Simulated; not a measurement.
Consider Mo wire along [111], 4 atoms a period.

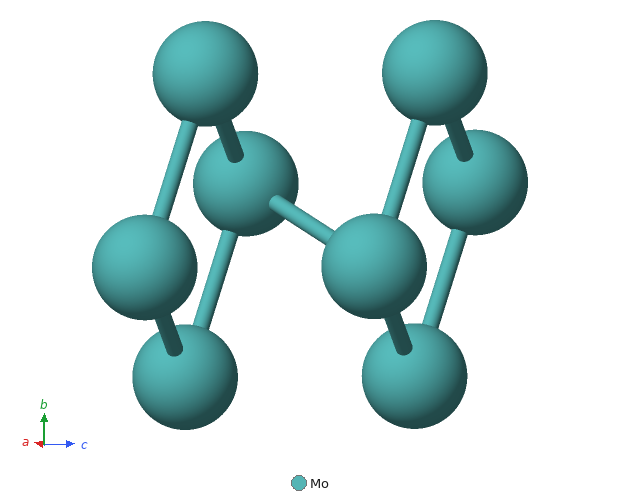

The structure (molybdenum teal). 1×1×2 cells are drawn.

The cell holds 4 atoms: 4 Mo. Cell: a = 9.034 Å, b = 10.670 Å, c = 2.731 Å, α = 90.0°, β = 90.0°, γ = 90.0°. Vacuum lies along a and b. The structure's axis is c.

```
Mo
1.0
     9.03400    0.00000    0.00000
     0.00000   10.67000    0.00000
     0.00000    0.00000    2.73084
Mo
4
Direct
  0.38067 0.45710 0.04919
  0.41527 0.66922 0.33228
  0.58478 0.33078 0.33439
  0.61938 0.54290 0.61748
```

Level of theory: DFT PBE, plane waves, PAW; bands of a perfect wire; PAW set soft_1. Run with cutoff 420 eV, 1×1×30 k-mesh, smearing width 0.05 eV, PAW set soft 1.

Q: What does the calculation give for the electronic bands?

An even count of 56 valence electrons could fill 28 bands, but bands overlap in energy here, so the system is a metal. Of the bands kept, 2 cross the Fermi level on this path.

Electronic bands along the path, in eV, zero at the Fermi level:

```tsv
point	band 25	band 26	band 27	band 28	band 29	band 30	band 31	band 32
Γ	-1.60	-1.17	-0.61	-0.15	-0.07	0.82	0.90	0.93
Z	-0.63	-0.51	-0.07	0.73	1.05	1.10	1.42	1.77
```

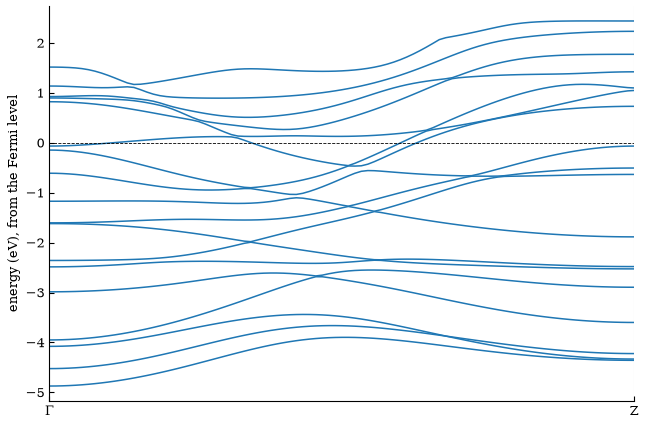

Electronic bands along the path.

Run time: 7.3 s on 4 threads of Arm Neoverse V2, shared host (SCF, bands and DOS, PBE, Mo, 4 atoms, k-mesh 1×1×30, cutoff 420 eV).

[Logs are printed without paths, hosts, clocks, repeated set-up lines and the standing remarks that a program may print on its own settings, such as how far it seeks lower states.]

[Hosts, paths, dates, database ids (printed as entryN), source tags and the programs' standing remarks are cut or masked in the printed files.]
